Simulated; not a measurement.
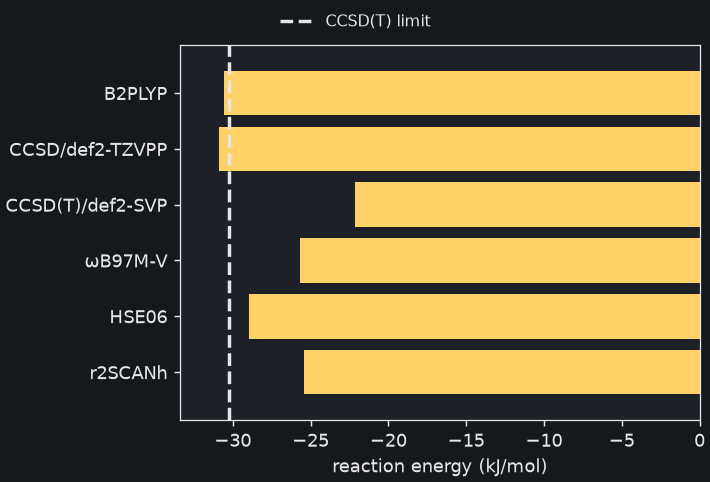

Electronic reaction energy of C₂H₄AlF₃O (FC(F)(F)C[O][AlH2]) + CH₅N (CN) → C₃H₆F₃N (CNCC(F)(F)F) + AlH₃O ([OH][AlH2]) (SMILES in brackets) at several levels (functionals in def2-TZVPP unless a basis is named), isolated molecules at PBE0-D4 triple-zeta geometries, minima by their frequencies, no zero-point or thermal terms. The line is frozen-core CCSD(T) at the basis limit (MP2 extrapolated from triple and quadruple zeta, plus CCSD(T) less MP2 in a smaller set). B2PLYP holds a correlation term that converges slowly with the basis, so part of the distance to the limit is basis error. No dispersion term is added to B2PLYP, HSE06 and r2SCANh. The distance of CCSD/def2-TZVPP and CCSD(T)/def2-SVP to the limit includes basis error.

Q: What do zero-point energy and temperature add?

A: Zero-point change −1.1 kJ/mol; at 298.15 K and 1 bar the CCSD(T) limit plus thermal terms gives an enthalpy of reaction of −31.4 and a free energy of −32.7 kJ/mol (harmonic PBE0-D4 modes, ideal gas).

Q: Which level comes closest to the line (CCSD(T) limit), and which misses most?

A: Closest B2PLYP (−30.6 kJ/mol), against −30.2 kJ/mol; farthest CCSD(T)/def2-SVP (−22.1 kJ/mol).

Note: one conformer of each flexible molecule.
